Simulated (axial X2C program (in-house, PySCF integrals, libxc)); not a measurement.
# Run report: PtSi⁻, relativistic diatomic calculation

System: PtSi⁻, single determinant with M_S = 1/2 and |Λ| = 1.
Method: HF, spin-free X2C-1e, Pt dyall-acv3z, Si dyall-av3z (cores contracted) (axial X2C program (in-house, PySCF integrals, libxc)).

Input:
```
{"zs": [78, 14], "q": -1, "bas": ["dyall-acv3z", "dyall-av3z"], "levels": ["PBE0", "HF", "M06"], "cc": true, "r0": 2.39, "thr": -2.0, "nmax": 90, "npts": 10, "nst": 2, "ntry": 6}
```

The line is the task of a batch: nuclear charges, charge, bases, the levels to run, a first guess of the distance and further settings. This report covers HF without spin-orbit coupling. The log is that of the reference distance 2.132 Å.

Hardware: 1 thread of AMD EPYC (Zen 3), 24 GiB of memory available, shared host.

Launched within a batch (the task file carries these settings):
```bash
python <driver script> task.json out
```

The program's output:
```
spin-free X2C-1e  HF
basis functions 249  fitting functions 1255  grid points 5078
iter        total energy     max residual
   1     -18699.858678564     1.10e+00
   2     -18699.901179450     1.74e-02
   3     -18699.904853018     6.97e-02
   4     -18699.906466809     2.66e-02
   5     -18699.906852363     7.57e-03
   6     -18699.906987228     9.12e-03
   7     -18699.907037626     2.42e-03
   8     -18699.907054678     1.17e-03
   9     -18699.907062176     1.56e-03
  10     -18699.907073010     1.06e-03
  11     -18699.907084124     3.21e-04
  12     -18699.907094363     8.39e-04
  13     -18699.907103198     9.08e-04
  14     -18699.907112812     4.98e-04
  15     -18699.907125673     5.22e-04
  16     -18699.907141397     9.81e-04
  17     -18699.907153994     9.99e-04
  18     -18699.907160926     4.79e-04
  19     -18699.907163122     1.00e-04
  20     -18699.907163554     1.07e-04
  21     -18699.907163685     5.71e-05
  22     -18699.907163713     1.55e-05
  23     -18699.907163725     1.69e-05
  24     -18699.907163731     1.64e-05
  25     -18699.907163733     5.67e-06
  26     -18699.907163733     1.01e-06
converged
one-electron -26218.06405003  Coulomb 7623.50545208  exact exchange -376.39055187  xc functional 0.00000000  nuclear repulsion 271.04198608
correlated 15  virtual 309  natural virtual 90  E(MP2) -0.552013043  MP2 remainder -0.049269637
iter   CCSD correlation   residual
   1     -0.426769376   3.17e-01
   2     -0.454171581   1.75e-01
   3     -0.460821382   5.18e-02
   4     -0.461831704   2.72e-02
   5     -0.462275541   1.19e-02
   6     -0.462548939   5.26e-03
   7     -0.462507395   2.11e-03
   8     -0.462525242   7.14e-04
   9     -0.462537253   3.39e-04
  10     -0.462530375   1.87e-04
  11     -0.462537034   9.20e-05
  12     -0.462534626   4.48e-05
  13     -0.462535237   2.02e-05
  14     -0.462535098   1.04e-05
  15     -0.462534985   5.33e-06
  16     -0.462534952   2.66e-06
  17     -0.462534911   1.42e-06
  18     -0.462534901   7.27e-07
(T) -0.03232050280335541  T1 0.0581  D1 0.1635  max T2 0.066
```

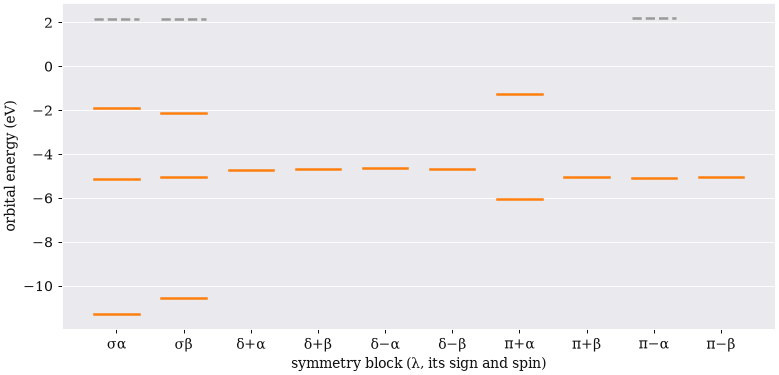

Figure 1. Orbital energies near the frontier at 2.13 Å, filled (solid) and empty (dashed); a label such as π−α means λ = −1 and α spin. The highest filled orbital (π+α; 62 % Si p, 18 % Pt p) lies at −1.28 eV, the lowest empty one (σα; 95 % Pt p, 4 % Pt s) at 2.17 eV.

What the run reported:

| quantity | value |
| --- | --- |
| outcome | not converged in a step after the SCF shown |
| largest ⟨S²⟩ along the curve | 0.83 |
| wall time | 1.2 s |
| peak memory | 1 GiB |

What went wrong:

The SCF whose log is shown converged, but a later step did not. The run therefore gave no full result. Hartree–Fock lacks correlation, so it usually binds too weakly.
